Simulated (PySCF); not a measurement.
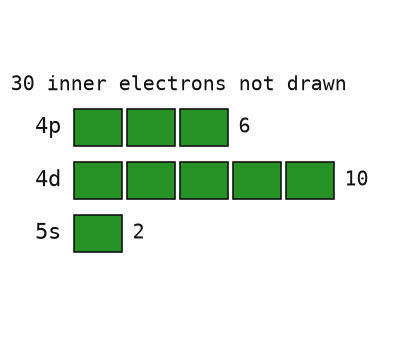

The outer shells of the nominal configuration: a box for each of the 2l + 1 orbitals, shaded by the share of the shell that is filled, with the electron count at the right.

**Atomic calculation, with input and output: Sb³⁺**

Sb³⁺, configuration 1s2 2s2 2p6 3s2 3p6 3d10 4s2 4p6 4d10 5s2, multiplicity 1. Computed at this level: unrestricted PW91, x2c-QZVPPall, spin-free X2C-1e, Gaussian nucleus (PySCF).

## The input
```python
from pyscf import gto, scf, dft, mp, cc
import basis_set_exchange as bse
mol = gto.M(atom="Sb 0 0 0", charge=3, spin=0, symmetry="D2h",
            basis=gto.basis.parse(bse.get_basis("x2c-QZVPPall", elements=["Sb"], fmt="nwchem")),
            nucmod="G")
mf = dft.UKS(mol, xc="PW91,PW91").sfx2c1e()
mf.irrep_nelec = {'Ag': (9, 9), 'B1g': (2, 2), 'B2g': (2, 2), 'B3g': (2, 2), 'B1u': (3, 3), 'B2u': (3, 3), 'B3u': (3, 3)}
mf.kernel()
```

The script is an equivalent of what the driver set up; the driver started from orbitals of its own, so the log can be shorter than this script's would be, and it computed the properties (radii, ⟨L²⟩, response) afterwards. It held the occupations shell by shell, which the script's counts by irreducible representation don't always enforce.

Hardware: 1 CPU thread, shared host.

## The program's output (extracts)
```
damping factor = 0
level_shift factor = 0
DIIS = <class 'pyscf.scf.diis.CDIIS'>
diis_start_cycle = 1
diis_space = 10
diis_damp = 0
SCF conv_tol = 1e-09
SCF conv_tol_grad = None
number electrons alpha = 24  beta = 24
XC functionals = PW91,PW91
    J. P. Perdew. In P. Ziesche and H. Eschrig, editors, Proceedings of the 75. WE-Heraeus-Seminar and 21st Annual International Symposium on Electronic Structure of Solids, 11. Berlin, 1991. Akademie Verlag.
    J. P. Perdew, J. A. Chevary, S. H. Vosko, K. A. Jackson, M. R. Pederson, D. J. Singh, and C. Fiolhais.,  Phys. Rev. B 46, 6671 (1992)
    J. P. Perdew, J. A. Chevary, S. H. Vosko, K. A. Jackson, M. R. Pederson, D. J. Singh, and C. Fiolhais.,  Phys. Rev. B 48, 4978 (1993)
    J. P. Perdew. In P. Ziesche and H. Eschrig, editors, Proceedings of the 75. WE-Heraeus-Seminar and 21st Annual International Symposium on Electronic Structure of Solids, 11. Berlin, 1991. Akademie Verlag.
    J. P. Perdew, J. A. Chevary, S. H. Vosko, K. A. Jackson, M. R. Pederson, D. J. Singh, and C. Fiolhais.,  Phys. Rev. B 46, 6671 (1992)
    J. P. Perdew, J. A. Chevary, S. H. Vosko, K. A. Jackson, M. R. Pederson, D. J. Singh, and C. Fiolhais.,  Phys. Rev. B 48, 4978 (1993)
cycle= 1 E= -6479.4699645541  delta_E= -0.0314  |g|= 0.025  |ddm|= 0.549
cycle= 2 E= -6479.46997531783  delta_E= -1.08e-05  |g|= 0.00992  |ddm|= 0.0122
cycle= 3 E= -6479.46998346064  delta_E= -8.14e-06  |g|= 0.00659  |ddm|= 0.00926
cycle= 4 E= -6479.46998692298  delta_E= -3.46e-06  |g|= 0.000406  |ddm|= 0.00287
cycle= 5 E= -6479.46998694467  delta_E= -2.17e-08  |g|= 7.88e-06  |ddm|= 0.000321
cycle= 6 E= -6479.46998694468  delta_E= -1.36e-11  |g|= 4.93e-07  |ddm|= 9.85e-06
converged SCF energy = -6479.46998694468  <S^2> = -3.5527137e-14  2S+1 = 1
```

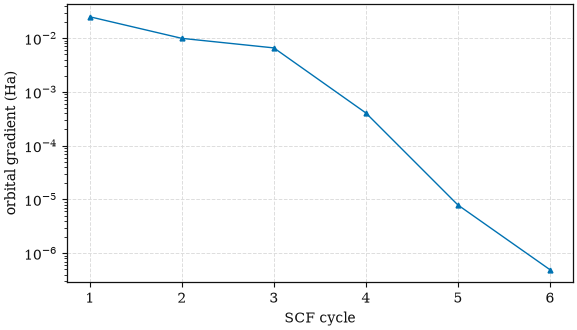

Convergence: orbital gradient against the SCF cycle. The residual falls at every step. It goes from 0.025 to 4.9×10⁻⁷ in 6 steps.

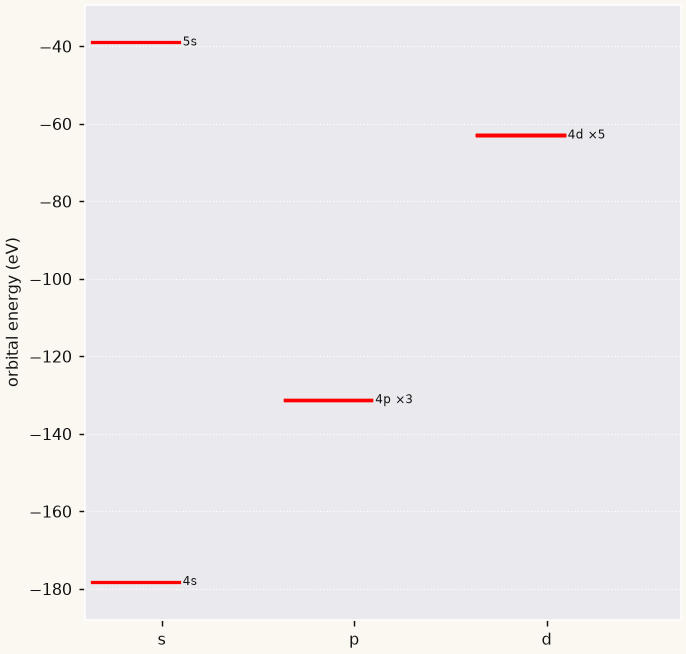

Orbital energies of the mean field, from the top down to −178.2 eV, by angular momentum; ×n counts the orbitals under one label. The highest filled orbital is 5s at −39.0 eV, the lowest empty one p at −29.0 eV.

## Summary

- outcome: converged
- total energy: −6479.4700 hartree
- SCF iterations: 6
- CPU time: 2.2 s (integrals apart)
